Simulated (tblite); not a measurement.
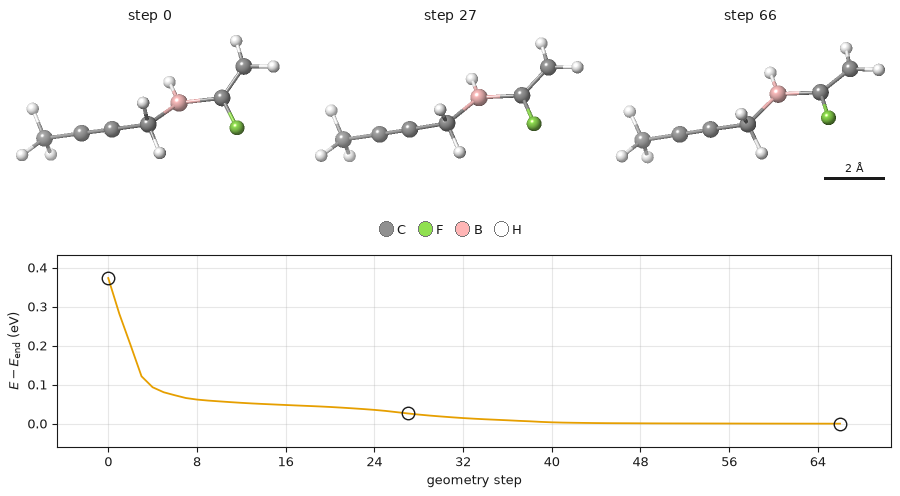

Frames of a relaxation of C6H8BF, marked on the history of the run. The picture is a ball-and-stick view, seen from a free direction.

These are results of GFN2-xTB geometry optimisation, gas phase in tblite 0.8.0, not measurements. 

> What happens along the run?

The atom that moves furthest after the best rigid fit is the F atom (0.61 Å). Largest moves by element: F 0.61 Å, H 0.48 Å, B 0.32 Å, C 0.24 Å. Some distances before and after: C–H 1.121 → 1.090 Å, C–C 1.477 → 1.449 Å, C–H 1.104 → 1.078 Å, B–C 1.576 → 1.553 Å. Bond angles that change, for instance: B–C–C 107.1° → 117.0°, C–C–H 127.4° → 120.2°, C–C–H 115.5° → 122.0°. Among other motions, groups turn about B–C by about 25°. Over 66 geometry steps the energy falls by 0.373 eV. The run took 0.35 s on 1 thread of Arm Neoverse V1, with other jobs on the host. From step 0 to 27: H atoms move most (0.25 Å), energy −0.347 eV. From step 27 to 66: the F atom moves most (0.36 Å), energy −0.026 eV.

| step | E − E(0), eV |
| --- | --- |
| 0 | 0.0000 |
| 1 | -0.0918 |
| 2 | -0.1708 |
| 3 | -0.2518 |
| 4 | -0.2799 |
| 5 | -0.2927 |
| 6 | -0.3003 |
| 7 | -0.3075 |
| 8 | -0.3115 |
| 9 | -0.3140 |
| 10 | -0.3160 |
| 13 | -0.3214 |
| 16 | -0.3254 |
| 19 | -0.3290 |
| 22 | -0.3338 |
| 25 | -0.3405 |
| 28 | -0.3499 |
| 31 | -0.3569 |
| 34 | -0.3620 |
| 37 | -0.3659 |
| 39 | -0.3686 |
| 42 | -0.3709 |
| 45 | -0.3719 |
| 48 | -0.3723 |
| 51 | -0.3726 |
| 54 | -0.3728 |
| 57 | -0.3729 |
| 60 | -0.3731 |
| 63 | -0.3731 |
| 66 | -0.3732 |
